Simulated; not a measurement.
## Molecular dynamics of ZnH4O2 (part 1 of 3)

ZnH4O2, computed with RKS PBE0-D4/def2-SVP.

It belongs to a series of runs on one base structure; here: dynamics from the highest image of the converged band. Figures and captions count atoms from 1; the log counts them from 0 in places.

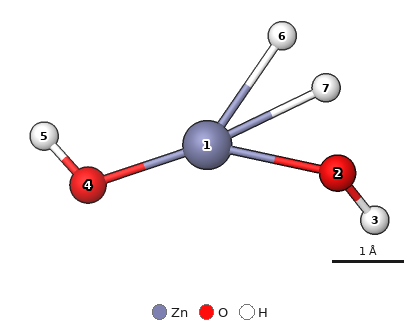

*The input geometry (ball-and-stick view, seen at a tilt; atoms are numbered from 1 in the order of the input). Sticks mark near contacts.*

Input
```yaml
crystal:
  periodic: [false, false, false]
  atoms:
    - { symbol: Zn, position_ang: [0.2325, -0.198469, -0.006044] }
    - { symbol: O, position_ang: [0.033347, 0.153798, 1.879174] }
    - { symbol: H, position_ang: [-0.579905, -0.320098, 2.455289] }
    - { symbol: O, position_ang: [-0.506065, -0.277432, -1.627388] }
    - { symbol: H, position_ang: [0.114788, -0.512261, -2.324027] }
    - { symbol: H, position_ang: [1.873373, -0.560358, 0.875259] }
    - { symbol: H, position_ang: [1.210061, -0.325779, 1.575536] }
basis:
  gaussian: { orbitals: def2-SVP }
hamiltonian:
  xc: pbe0
  dispersion: d4
md:
  timestep: 0.5
  n_steps: 200
  ensemble: nve
  temperature: 300.0
  initial_velocities: maxwell_boltzmann
  seed: 3129
```

Hardware: 1 thread of Arm Neoverse V1, 24 GiB of memory available, shared host.

Command:
```bash
dft run input.yaml --threads 1 --pin off --max-ram 2048MiB --backend cpu --events-out ev --progress --plain --runs-dir out
```

Log
```
Engine: dft, aarch64-unknown-linux-gnu
Functional definition: PBE0
  parameter a = 0.25
  parameter kappa = 0.804
  parameter beta = 0.06672455060314922
  exchange = (1 - a)*pbe_x(kappa = kappa, mu = beta*pi^2/3) + a*exact_x
  correlation = pbe_c(beta = beta)
819 factors; integrals over basis functions are off by at most 3.8e-4 eV
mean field evaluation 1: about -52546.8578 eV, gradient 7.5e1 eV
mean field evaluation 2: about -52515.0008 eV, gradient 1.5e2 eV
mean field evaluation 4: about -52556.3380 eV, gradient 1.1e1 eV
mean field evaluation 8: about -52556.6189 eV, gradient 2.4e-1 eV
mean field evaluation 16: about -52556.6190 eV, gradient 7.3e-6 eV
mean field -52556.61899025 eV, -1931.4201237359 hartree, gradient 7.3e-6 eV, S^2 0.000000; 0 other end points of the search recorded, 0 dependent functions left out
the calculation of the forces begins
reference -52556.61902384 eV, -1931.4201249703 hartree; 25, 25 occupied and 54, 54 virtual orbitals, 819 factors
md step     0: t =     0.00 fs  T =   300.0 K  F+E_penalty+E_count = -52556.69105727 eV  E_kin = 0.193890 eV  conserved = -52556.49716728 eV  (26 SCF iters)
these checks for a lower state are left out or cut short: starts, cluster_reference, orbital_swaps, neighbouring_geometries, increment
819 factors; integrals over basis functions are off by at most 4.1e-4 eV
mean field -52556.60859811 eV, -1931.4197418316 hartree, gradient 7.7e-6 eV, S^2 0.000000; 0 other end points of the search recorded, 0 dependent functions left out
the calculation of the forces begins
reference -52556.60863176 eV, -1931.4197430685 hartree; 25, 25 occupied and 54, 54 virtual orbitals, 819 factors
md step     1: t =     0.50 fs  T =   285.3 K  F+E_penalty+E_count = -52556.68111388 eV  E_kin = 0.184360 eV  conserved = -52556.49675356 eV  (31 SCF iters)
[... from here on the SCF iterations and repeated set-up lines of each step are left out, up to the last step ...]
md step     2: t =     1.00 fs  T =   247.6 K  F+E_penalty+E_count = -52556.65612792 eV  E_kin = 0.160048 eV  conserved = -52556.49608022 eV  (31 SCF iters)
md step     3: t =     1.50 fs  T =   202.3 K  F+E_penalty+E_count = -52556.62619881 eV  E_kin = 0.130756 eV  conserved = -52556.49544261 eV  (32 SCF iters)
md step     4: t =     2.00 fs  T =   164.3 K  F+E_penalty+E_count = -52556.60119984 eV  E_kin = 0.106174 eV  conserved = -52556.49502566 eV  (33 SCF iters)
md step     5: t =     2.50 fs  T =   143.6 K  F+E_penalty+E_count = -52556.58769207 eV  E_kin = 0.092779 eV  conserved = -52556.49491313 eV  (26 SCF iters)
md step     6: t =     3.00 fs  T =   142.9 K  F+E_penalty+E_count = -52556.58744693 eV  E_kin = 0.092330 eV  conserved = -52556.49511644 eV  (26 SCF iters)
md step     7: t =     3.50 fs  T =   157.3 K  F+E_penalty+E_count = -52556.59723580 eV  E_kin = 0.101655 eV  conserved = -52556.49558034 eV  (33 SCF iters)
md step     8: t =     4.00 fs  T =   175.8 K  F+E_penalty+E_count = -52556.60980427 eV  E_kin = 0.113639 eV  conserved = -52556.49616495 eV  (31 SCF iters)
md step     9: t =     4.50 fs  T =   185.1 K  F+E_penalty+E_count = -52556.61626425 eV  E_kin = 0.119640 eV  conserved = -52556.49662381 eV  (31 SCF iters)
md step    10: t =     5.00 fs  T =   175.4 K  F+E_penalty+E_count = -52556.61004524 eV  E_kin = 0.113390 eV  conserved = -52556.49665477 eV  (32 SCF iters)
md step    11: t =     5.50 fs  T =   147.5 K  F+E_penalty+E_count = -52556.59142904 eV  E_kin = 0.095339 eV  conserved = -52556.49609013 eV  (31 SCF iters)
md step    12: t =     6.00 fs  T =   115.3 K  F+E_penalty+E_count = -52556.56968390 eV  E_kin = 0.074517 eV  conserved = -52556.49516651 eV  (30 SCF iters)
md step    13: t =     6.50 fs  T =    99.9 K  F+E_penalty+E_count = -52556.55906822 eV  E_kin = 0.064534 eV  conserved = -52556.49453434 eV  (25 SCF iters)
md step    14: t =     7.00 fs  T =   115.0 K  F+E_penalty+E_count = -52556.56909087 eV  E_kin = 0.074352 eV  conserved = -52556.49473931 eV  (23 SCF iters)
md step    15: t =     7.50 fs  T =   156.3 K  F+E_penalty+E_count = -52556.59663480 eV  E_kin = 0.100987 eV  conserved = -52556.49564773 eV  (31 SCF iters)
md step    16: t =     8.00 fs  T =   203.1 K  F+E_penalty+E_count = -52556.62788144 eV  E_kin = 0.131295 eV  conserved = -52556.49658677 eV  (30 SCF iters)
md step    17: t =     8.50 fs  T =   233.8 K  F+E_penalty+E_count = -52556.64811859 eV  E_kin = 0.151115 eV  conserved = -52556.49700342 eV  (27 SCF iters)
md step    18: t =     9.00 fs  T =   237.3 K  F+E_penalty+E_count = -52556.65021416 eV  E_kin = 0.153398 eV  conserved = -52556.49681632 eV  (32 SCF iters)
md step    19: t =     9.50 fs  T =   216.7 K  F+E_penalty+E_count = -52556.63632460 eV  E_kin = 0.140054 eV  conserved = -52556.49627029 eV  (32 SCF iters)
md step    20: t =    10.00 fs  T =   183.9 K  F+E_penalty+E_count = -52556.61448876 eV  E_kin = 0.118824 eV  conserved = -52556.49566434 eV  (31 SCF iters)
md step    21: t =    10.50 fs  T =   152.9 K  F+E_penalty+E_count = -52556.59403668 eV  E_kin = 0.098828 eV  conserved = -52556.49520892 eV  (32 SCF iters)
md step    22: t =    11.00 fs  T =   134.8 K  F+E_penalty+E_count = -52556.58213462 eV  E_kin = 0.087122 eV  conserved = -52556.49501254 eV  (25 SCF iters)
md step    23: t =    11.50 fs  T =   134.3 K  F+E_penalty+E_count = -52556.58190766 eV  E_kin = 0.086800 eV  conserved = -52556.49510810 eV  (25 SCF iters)
md step    24: t =    12.00 fs  T =   149.1 K  F+E_penalty+E_count = -52556.59185361 eV  E_kin = 0.096386 eV  conserved = -52556.49546770 eV  (31 SCF iters)
md step    25: t =    12.50 fs  T =   170.8 K  F+E_penalty+E_count = -52556.60635491 eV  E_kin = 0.110365 eV  conserved = -52556.49599004 eV  (32 SCF iters)
md step    26: t =    13.00 fs  T =   187.2 K  F+E_penalty+E_count = -52556.61744558 eV  E_kin = 0.120971 eV  conserved = -52556.49647467 eV  (32 SCF iters)
md step    27: t =    13.50 fs  T =   187.9 K  F+E_penalty+E_count = -52556.61810232 eV  E_kin = 0.121467 eV  conserved = -52556.49663548 eV  (31 SCF iters)
md step    28: t =    14.00 fs  T =   170.8 K  F+E_penalty+E_count = -52556.60664679 eV  E_kin = 0.110413 eV  conserved = -52556.49623380 eV  (31 SCF iters)
md step    29: t =    14.50 fs  T =   146.5 K  F+E_penalty+E_count = -52556.59005331 eV  E_kin = 0.094709 eV  conserved = -52556.49534409 eV  (31 SCF iters)
md step    30: t =    15.00 fs  T =   135.9 K  F+E_penalty+E_count = -52556.58232034 eV  E_kin = 0.087814 eV  conserved = -52556.49450606 eV  (30 SCF iters)
md step    31: t =    15.50 fs  T =   157.5 K  F+E_penalty+E_count = -52556.59618740 eV  E_kin = 0.101806 eV  conserved = -52556.49438166 eV  (31 SCF iters)
md step    32: t =    16.00 fs  T =   214.2 K  F+E_penalty+E_count = -52556.63350402 eV  E_kin = 0.138410 eV  conserved = -52556.49509413 eV  (31 SCF iters)
md step    33: t =    16.50 fs  T =   290.0 K  F+E_penalty+E_count = -52556.68349400 eV  E_kin = 0.187413 eV  conserved = -52556.49608123 eV  (31 SCF iters)
md step    34: t =    17.00 fs  T =   362.4 K  F+E_penalty+E_count = -52556.73089745 eV  E_kin = 0.234216 eV  conserved = -52556.49668130 eV  (31 SCF iters)
md step    35: t =    17.50 fs  T =   416.6 K  F+E_penalty+E_count = -52556.76588692 eV  E_kin = 0.269220 eV  conserved = -52556.49666674 eV  (26 SCF iters)
md step    36: t =    18.00 fs  T =   451.4 K  F+E_penalty+E_count = -52556.78794956 eV  E_kin = 0.291720 eV  conserved = -52556.49622913 eV  (30 SCF iters, 3 dispersion substeps)
md step    37: t =    18.50 fs  T =   476.1 K  F+E_penalty+E_count = -52556.80342209 eV  E_kin = 0.307733 eV  conserved = -52556.49568931 eV  (30 SCF iters, 3 dispersion substeps)
md step    38: t =    19.00 fs  T =   503.4 K  F+E_penalty+E_count = -52556.82066896 eV  E_kin = 0.325373 eV  conserved = -52556.49529635 eV  (30 SCF iters, 3 dispersion substeps)
md step    39: t =    19.50 fs  T =   543.0 K  F+E_penalty+E_count = -52556.84608421 eV  E_kin = 0.350910 eV  conserved = -52556.49517407 eV  (31 SCF iters, 3 dispersion substeps)
md step    40: t =    20.00 fs  T =   598.2 K  F+E_penalty+E_count = -52556.88194478 eV  E_kin = 0.386601 eV  conserved = -52556.49534373 eV  (31 SCF iters, 3 dispersion substeps)
md step    41: t =    20.50 fs  T =   665.6 K  F+E_penalty+E_count = -52556.92592210 eV  E_kin = 0.430166 eV  conserved = -52556.49575566 eV  (30 SCF iters, 3 dispersion substeps)
md step    42: t =    21.00 fs  T =   735.8 K  F+E_penalty+E_count = -52556.97182654 eV  E_kin = 0.475523 eV  conserved = -52556.49630389 eV  (30 SCF iters, 3 dispersion substeps)
md step    43: t =    21.50 fs  T =   796.1 K  F+E_penalty+E_count = -52557.01135215 eV  E_kin = 0.514528 eV  conserved = -52556.49682373 eV  (30 SCF iters, 3 dispersion substeps)
md step    44: t =    22.00 fs  T =   835.1 K  F+E_penalty+E_count = -52557.03680320 eV  E_kin = 0.539711 eV  conserved = -52556.49709207 eV  (30 SCF iters, 3 dispersion substeps)
md step    45: t =    22.50 fs  T =   847.5 K  F+E_penalty+E_count = -52557.04464241 eV  E_kin = 0.547750 eV  conserved = -52556.49689218 eV  (29 SCF iters, 3 dispersion substeps)
md step    46: t =    23.00 fs  T =   839.3 K  F+E_penalty+E_count = -52557.03867118 eV  E_kin = 0.542472 eV  conserved = -52556.49619951 eV  (30 SCF iters, 3 dispersion substeps)
md step    47: t =    23.50 fs  T =   827.2 K  F+E_penalty+E_count = -52557.03000332 eV  E_kin = 0.534624 eV  conserved = -52556.49537918 eV  (31 SCF iters, 3 dispersion substeps)
md step    48: t =    24.00 fs  T =   829.7 K  F+E_penalty+E_count = -52557.03128284 eV  E_kin = 0.536238 eV  conserved = -52556.49504533 eV  (31 SCF iters, 3 dispersion substeps)
md step    49: t =    24.50 fs  T =   854.3 K  F+E_penalty+E_count = -52557.04763258 eV  E_kin = 0.552136 eV  conserved = -52556.49549653 eV  (30 SCF iters, 3 dispersion substeps)
md step    50: t =    25.00 fs  T =   891.3 K  F+E_penalty+E_count = -52557.07238549 eV  E_kin = 0.576022 eV  conserved = -52556.49636393 eV  (30 SCF iters, 3 dispersion substeps)
md step    51: t =    25.50 fs  T =   921.3 K  F+E_penalty+E_count = -52557.09240196 eV  E_kin = 0.595415 eV  conserved = -52556.49698689 eV  (29 SCF iters, 3 dispersion substeps)
md step    52: t =    26.00 fs  T =   929.6 K  F+E_penalty+E_count = -52557.09779126 eV  E_kin = 0.600778 eV  conserved = -52556.49701315 eV  (29 SCF iters, 3 dispersion substeps)
md step    53: t =    26.50 fs  T =   914.3 K  F+E_penalty+E_count = -52557.08748812 eV  E_kin = 0.590941 eV  conserved = -52556.49654675 eV  (27 SCF iters, 3 dispersion substeps)
md step    54: t =    27.00 fs  T =   885.3 K  F+E_penalty+E_count = -52557.06810520 eV  E_kin = 0.572196 eV  conserved = -52556.49590956 eV  (29 SCF iters, 3 dispersion substeps)
md step    55: t =    27.50 fs  T =   856.9 K  F+E_penalty+E_count = -52557.04922303 eV  E_kin = 0.553834 eV  conserved = -52556.49538894 eV  (29 SCF iters, 3 dispersion substeps)
md step    56: t =    28.00 fs  T =   841.3 K  F+E_penalty+E_count = -52557.03886718 eV  E_kin = 0.543724 eV  conserved = -52556.49514295 eV  (29 SCF iters, 3 dispersion substeps)
md step    57: t =    28.50 fs  T =   844.3 K  F+E_penalty+E_count = -52557.04086302 eV  E_kin = 0.545657 eV  conserved = -52556.49520612 eV  (29 SCF iters, 3 dispersion substeps)
md step    58: t =    29.00 fs  T =   864.3 K  F+E_penalty+E_count = -52557.05415009 eV  E_kin = 0.558623 eV  conserved = -52556.49552736 eV  (30 SCF iters, 3 dispersion substeps)
md step    59: t =    29.50 fs  T =   893.6 K  F+E_penalty+E_count = -52557.07354446 eV  E_kin = 0.577541 eV  conserved = -52556.49600333 eV  (31 SCF iters, 3 dispersion substeps)
md step    60: t =    30.00 fs  T =   920.5 K  F+E_penalty+E_count = -52557.09142168 eV  E_kin = 0.594921 eV  conserved = -52556.49650050 eV  (30 SCF iters, 3 dispersion substeps)
md step    61: t =    30.50 fs  T =   933.2 K  F+E_penalty+E_count = -52557.09995911 eV  E_kin = 0.603102 eV  conserved = -52556.49685711 eV  (30 SCF iters, 3 dispersion substeps)
md step    62: t =    31.00 fs  T =   923.6 K  F+E_penalty+E_count = -52557.09382030 eV  E_kin = 0.596936 eV  conserved = -52556.49688477 eV  (30 SCF iters, 3 dispersion substeps)
md step    63: t =    31.50 fs  T =   892.2 K  F+E_penalty+E_count = -52557.07308787 eV  E_kin = 0.576647 eV  conserved = -52556.49644048 eV  (31 SCF iters, 3 dispersion substeps)
md step    64: t =    32.00 fs  T =   850.2 K  F+E_penalty+E_count = -52557.04514067 eV  E_kin = 0.549506 eV  conserved = -52556.49563482 eV  (30 SCF iters, 3 dispersion substeps)
md step    65: t =    32.50 fs  T =   816.2 K  F+E_penalty+E_count = -52557.02250010 eV  E_kin = 0.527528 eV  conserved = -52556.49497198 eV  (30 SCF iters, 3 dispersion substeps)
md step    66: t =    33.00 fs  T =   804.8 K  F+E_penalty+E_count = -52557.01513353 eV  E_kin = 0.520111 eV  conserved = -52556.49502270 eV  (30 SCF iters, 3 dispersion substeps)
md step    67: t =    33.50 fs  T =   814.6 K  F+E_penalty+E_count = -52557.02226977 eV  E_kin = 0.526477 eV  conserved = -52556.49579313 eV  (30 SCF iters, 3 dispersion substeps)
md step    68: t =    34.00 fs  T =   828.9 K  F+E_penalty+E_count = -52557.03240398 eV  E_kin = 0.535750 eV  conserved = -52556.49665424 eV  (30 SCF iters, 3 dispersion substeps)
md step    69: t =    34.50 fs  T =   828.4 K  F+E_penalty+E_count = -52557.03235825 eV  E_kin = 0.535371 eV  conserved = -52556.49698738 eV  (31 SCF iters, 3 dispersion substeps)
md step    70: t =    35.00 fs  T =   804.3 K  F+E_penalty+E_count = -52557.01651998 eV  E_kin = 0.519844 eV  conserved = -52556.49667636 eV  (31 SCF iters, 3 dispersion substeps)
md step    71: t =    35.50 fs  T =   762.9 K  F+E_penalty+E_count = -52556.98903830 eV  E_kin = 0.493034 eV  conserved = -52556.49600401 eV  (27 SCF iters, 3 dispersion substeps)
md step    72: t =    36.00 fs  T =   718.8 K  F+E_penalty+E_count = -52556.95988774 eV  E_kin = 0.464557 eV  conserved = -52556.49533116 eV  (30 SCF iters, 3 dispersion substeps)
md step    73: t =    36.50 fs  T =   687.7 K  F+E_penalty+E_count = -52556.93938786 eV  E_kin = 0.444488 eV  conserved = -52556.49489999 eV  (30 SCF iters, 3 dispersion substeps)
md step    74: t =    37.00 fs  T =   680.0 K  F+E_penalty+E_count = -52556.93427292 eV  E_kin = 0.439465 eV  conserved = -52556.49480832 eV  (30 SCF iters, 3 dispersion substeps)
md step    75: t =    37.50 fs  T =   697.7 K  F+E_penalty+E_count = -52556.94596839 eV  E_kin = 0.450918 eV  conserved = -52556.49505036 eV  (31 SCF iters, 3 dispersion substeps)
md step    76: t =    38.00 fs  T =   735.0 K  F+E_penalty+E_count = -52556.97059642 eV  E_kin = 0.475043 eV  conserved = -52556.49555383 eV  (31 SCF iters, 3 dispersion substeps)
md step    77: t =    38.50 fs  T =   779.8 K  F+E_penalty+E_count = -52557.00017190 eV  E_kin = 0.503983 eV  conserved = -52556.49618899 eV  (30 SCF iters, 3 dispersion substeps)
md step    78: t =    39.00 fs  T =   817.1 K  F+E_penalty+E_count = -52557.02482126 eV  E_kin = 0.528070 eV  conserved = -52556.49675129 eV  (30 SCF iters, 3 dispersion substeps)
md step    79: t =    39.50 fs  T =   834.3 K  F+E_penalty+E_count = -52557.03618028 eV  E_kin = 0.539221 eV  conserved = -52556.49695919 eV  (31 SCF iters, 3 dispersion substeps)
md step    80: t =    40.00 fs  T =   828.1 K  F+E_penalty+E_count = -52557.03176735 eV  E_kin = 0.535199 eV  conserved = -52556.49656786 eV  (30 SCF iters, 3 dispersion substeps)
md step    81: t =    40.50 fs  T =   808.8 K  F+E_penalty+E_count = -52557.01836935 eV  E_kin = 0.522716 eV  conserved = -52556.49565311 eV  (30 SCF iters, 3 dispersion substeps)
md step    82: t =    41.00 fs  T =   797.6 K  F+E_penalty+E_count = -52557.01032042 eV  E_kin = 0.515511 eV  conserved = -52556.49480918 eV  (31 SCF iters, 3 dispersion substeps)
md step    83: t =    41.50 fs  T =   813.3 K  F+E_penalty+E_count = -52557.02040666 eV  E_kin = 0.525638 eV  conserved = -52556.49476915 eV  (30 SCF iters, 3 dispersion substeps)
md step    84: t =    42.00 fs  T =   856.7 K  F+E_penalty+E_count = -52557.04928773 eV  E_kin = 0.553664 eV  conserved = -52556.49562375 eV  (30 SCF iters, 3 dispersion substeps)
md step    85: t =    42.50 fs  T =   909.1 K  F+E_penalty+E_count = -52557.08424531 eV  E_kin = 0.587567 eV  conserved = -52556.49667810 eV  (31 SCF iters, 3 dispersion substeps)
md step    86: t =    43.00 fs  T =   946.9 K  F+E_penalty+E_count = -52557.10916018 eV  E_kin = 0.611971 eV  conserved = -52556.49718905 eV  (31 SCF iters, 3 dispersion substeps)
md step    87: t =    43.50 fs  T =   957.2 K  F+E_penalty+E_count = -52557.11559444 eV  E_kin = 0.618625 eV  conserved = -52556.49696936 eV  (31 SCF iters, 3 dispersion substeps)
md step    88: t =    44.00 fs  T =   943.6 K  F+E_penalty+E_count = -52557.10612955 eV  E_kin = 0.609826 eV  conserved = -52556.49630335 eV  (31 SCF iters, 3 dispersion substeps)
md step    89: t =    44.50 fs  T =   920.5 K  F+E_penalty+E_count = -52557.09052680 eV  E_kin = 0.594946 eV  conserved = -52556.49558128 eV  (27 SCF iters, 3 dispersion substeps)
md step    90: t =    45.00 fs  T =   904.8 K  F+E_penalty+E_count = -52557.07983861 eV  E_kin = 0.584765 eV  conserved = -52556.49507327 eV  (31 SCF iters, 3 dispersion substeps)
md step    91: t =    45.50 fs  T =   908.5 K  F+E_penalty+E_count = -52557.08202884 eV  E_kin = 0.587133 eV  conserved = -52556.49489576 eV  (32 SCF iters, 3 dispersion substeps)
md step    92: t =    46.00 fs  T =   935.9 K  F+E_penalty+E_count = -52557.09992585 eV  E_kin = 0.604872 eV  conserved = -52556.49505341 eV  (32 SCF iters, 3 dispersion substeps)
md step    93: t =    46.50 fs  T =   983.4 K  F+E_penalty+E_count = -52557.13102557 eV  E_kin = 0.635544 eV  conserved = -52556.49548152 eV  (32 SCF iters, 3 dispersion substeps)
md step    94: t =    47.00 fs  T =  1040.5 K  F+E_penalty+E_count = -52557.16852989 eV  E_kin = 0.672466 eV  conserved = -52556.49606348 eV  (31 SCF iters, 3 dispersion substeps)
md step    95: t =    47.50 fs  T =  1093.5 K  F+E_penalty+E_count = -52557.20332607 eV  E_kin = 0.706703 eV  conserved = -52556.49662346 eV  (31 SCF iters, 3 dispersion substeps)
md step    96: t =    48.00 fs  T =  1129.5 K  F+E_penalty+E_count = -52557.22693723 eV  E_kin = 0.730021 eV  conserved = -52556.49691643 eV  (31 SCF iters, 3 dispersion substeps)
md step    97: t =    48.50 fs  T =  1143.0 K  F+E_penalty+E_count = -52557.23540249 eV  E_kin = 0.738711 eV  conserved = -52556.49669177 eV  (31 SCF iters, 3 dispersion substeps)
md step    98: t =    49.00 fs  T =  1140.3 K  F+E_penalty+E_count = -52557.23289890 eV  E_kin = 0.736991 eV  conserved = -52556.49590821 eV  (30 SCF iters, 3 dispersion substeps)
md step    99: t =    49.50 fs  T =  1140.1 K  F+E_penalty+E_count = -52557.23182503 eV  E_kin = 0.736833 eV  conserved = -52556.49499249 eV  (30 SCF iters, 3 dispersion substeps)
md step   100: t =    50.00 fs  T =  1162.5 K  F+E_penalty+E_count = -52557.24601167 eV  E_kin = 0.751316 eV  conserved = -52556.49469518 eV  (30 SCF iters, 3 dispersion substeps)
md step   101: t =    50.50 fs  T =  1213.7 K  F+E_penalty+E_count = -52557.27977288 eV  E_kin = 0.784399 eV  conserved = -52556.49537341 eV  (30 SCF iters, 3 dispersion substeps)
md step   102: t =    51.00 fs  T =  1278.7 K  F+E_penalty+E_count = -52557.32293650 eV  E_kin = 0.826405 eV  conserved = -52556.49653105 eV  (30 SCF iters, 3 dispersion substeps)
md step   103: t =    51.50 fs  T =  1331.7 K  F+E_penalty+E_count = -52557.35800239 eV  E_kin = 0.860674 eV  conserved = -52556.49732850 eV  (30 SCF iters, 3 dispersion substeps)
md step   104: t =    52.00 fs  T =  1354.0 K  F+E_penalty+E_count = -52557.37242899 eV  E_kin = 0.875069 eV  conserved = -52556.49735949 eV  (30 SCF iters, 3 dispersion substeps)
md step   105: t =    52.50 fs  T =  1343.5 K  F+E_penalty+E_count = -52557.36507651 eV  E_kin = 0.868284 eV  conserved = -52556.49679213 eV  (30 SCF iters, 3 dispersion substeps)
```
